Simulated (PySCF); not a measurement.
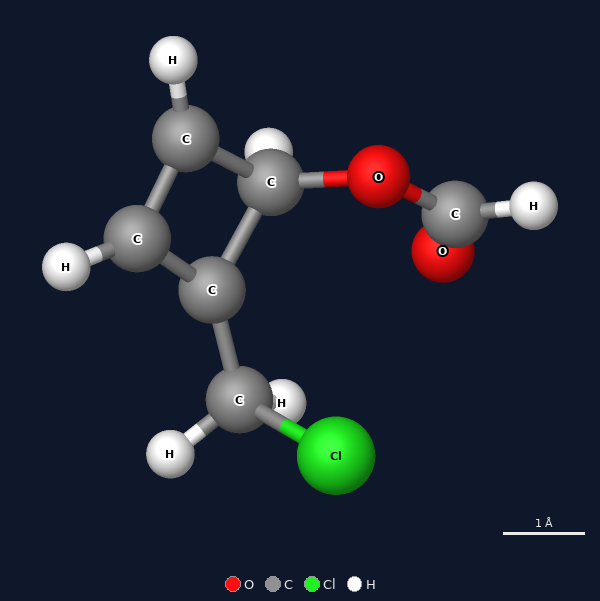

*The input geometry (ball-and-stick view, seen at a tilt).*

Bond lengths as drawn: C–C 1.38 to 1.53 Å, C–Cl 1.85 Å, C–H 1.07 to 1.10 Å and C–O 1.20 to 1.42 Å.

**EPR calculation, with input and output: C6H6ClO2**

System: C6H6ClO2, multiplicity 2.
Method: UKS B3LYP, pcH-1 on C Cl H O, non-relativistic, mean-field spin-orbit, GIAO (PySCF 2.14.0).

It belongs to a series of runs on one base structure; here: H removed from sp3 C.

## Input
```
{"job": {"kind": "epr", "basis": "pcH-1"}, "charge": 0, "multiplicity": 2}
O     -0.886717    -1.438074    -1.968795
C     -1.570744    -0.516667    -1.634706
O     -1.589798     0.062885    -0.447584
C     -0.681159    -0.451605     0.520956
C     -0.733798     0.244271     1.866510
C      0.569638     0.673885     1.737201
C      0.745048     0.100302     0.469969
C      1.725170     0.143726    -0.596268
Cl     1.350740     1.570934    -1.704524
H     -2.307890    -0.015327    -2.283004
H     -0.745724    -1.545084     0.533417
H     -1.517288     0.356716     2.585351
H      1.230156     1.221882     2.383371
H      1.672237    -0.727310    -1.247705
H      2.735715     0.327456    -0.236101
```

The first line tells a small driver script what to run in PySCF; the rest is the geometry in Å.

Launch command:
```bash
OMP_NUM_THREADS=1 python <driver script> task.json out
```

## Output
```
UKS, coarse grid
  cycle   1  E = -842.65591644  |g| = 6.75e-01
  cycle   2  E = -842.24707216  |g| = 1.25e+00
  cycle   3  E = -842.80124201  |g| = 2.35e-01
  cycle   4  E = -842.81900612  |g| = 9.82e-02
  cycle   5  E = -842.82214456  |g| = 2.15e-02
  cycle   6  E = -842.82237527  |g| = 7.78e-03
  cycle   7  E = -842.82241839  |g| = 4.59e-03
  cycle   8  E = -842.82243568  |g| = 2.20e-03
  cycle   9  E = -842.82244149  |g| = 1.00e-03
  cycle  10  E = -842.82244158  |g| = 3.19e-04
UKS, final grid
  cycle   1  E = -842.82239496  |g| = 5.07e-04
  cycle   2  E = -842.82239469  |g| = 9.40e-04
  cycle   3  E = -842.82239508  |g| = 1.16e-04
  cycle   4  E = -842.82239508  |g| = 2.79e-05
E = -842.82239508 Eh   <S^2> = 0.7755 (exact 0.7500)
g shifts (ppm)      1          2          3
  rmc          -171       -171       -171
  gc             15         -5         28
  oz_so        -722        130       1674
  total        -878        -47       1531
hyperfine (MHz)  atom isotope    a_iso     a_fc   dipolar eigenvalues
    0   17O      -0.07      -0.07     -0.82      0.34      0.48
    1   13C       0.78       0.78     -0.53     -0.50      1.03
    2   17O      -3.41      -3.41     -1.66      0.04      1.62
    3   13C     -29.95     -29.96     -2.22      0.24      1.98
    4   13C      60.34      60.41    -48.77    -46.58     95.36
    5   13C     -45.59     -45.61    -27.43     12.80     14.63
    6   13C      67.52      67.52    -54.43    -52.45    106.88
    7   13C      -7.53      -7.47     -2.73     -0.24      2.97
    8  35Cl      37.77      37.09    -20.68    -19.66     40.34
    9    1H       0.93       0.93     -1.02     -0.78      1.79
   10    1H      11.95      11.95     -5.08     -0.65      5.73
   11    1H     -41.81     -41.82    -24.11     -0.37     24.48
   12    1H       9.85       9.85     -3.98     -0.27      4.25
   13    1H      18.01      18.04     -4.44     -2.20      6.64
   14    1H      13.70      13.73     -4.35     -2.18      6.52
```

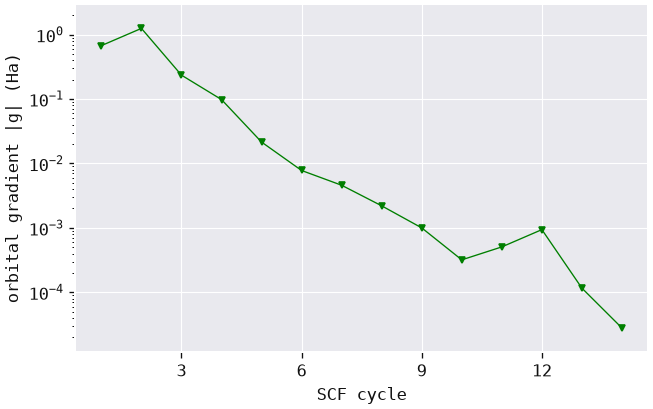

*Convergence of the self-consistent field: orbital gradient |g| against the SCF cycle.*

All cycles printed in the log are drawn one after another.

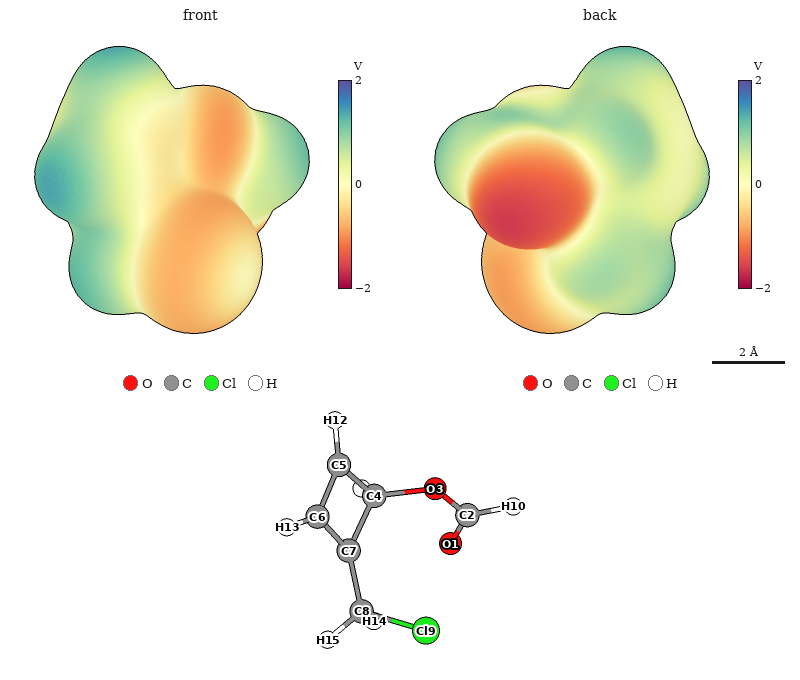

*The electrostatic potential painted on the density surface at 0.002 e/bohr³, seen at a tilt and from behind; red is negative and blue positive. The bare structure is drawn below in the same view.*

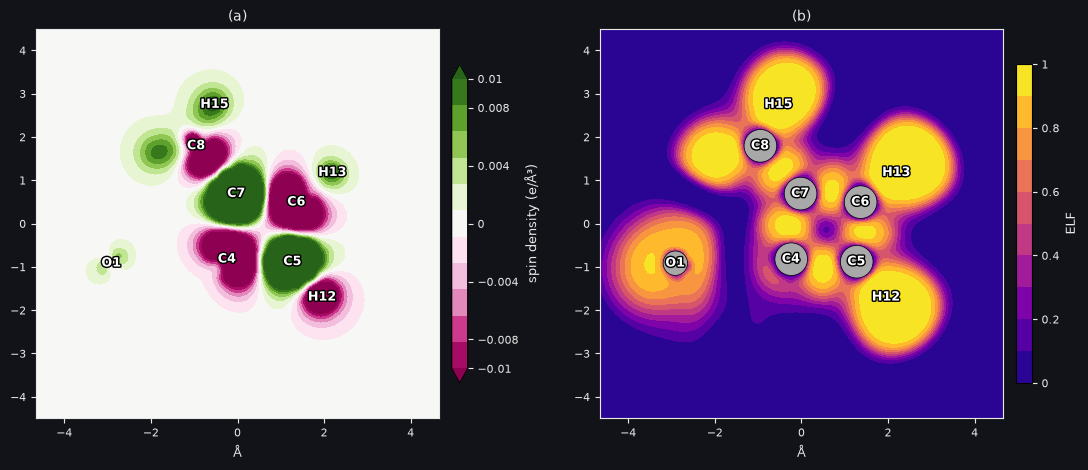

*(a) spin density (α minus β); (b) ELF on the plane of atoms C5, C6 and H13. Grey discs, where drawn, cover atomic cores.*

C–C (1.45 Å): the ELF peaks at about 0.95 between the atoms (a covalent bond). C–C (1.52 Å): the ELF peaks at about 0.95 between the atoms, which marks a covalent bond. The unpaired spin (1 electron) lies mostly on C7 (about 0.4), C5 (about 0.4) and Cl9 (about 0.1), in electrons by Hirshfeld's partition.

## Results in brief

| quantity | value |
| --- | --- |
| outcome | converged |
| total energy | −842.822395 hartree |
| ⟨S²⟩ | 0.775 |
| isotropic g | 2.0025 |
| hardware | 1 CPU thread, shared host |
| wall time | 1.7 min |
| peak memory | 1 GiB |

Hardware used: one thread of Arm Neoverse V2. The machine was shared with other jobs.
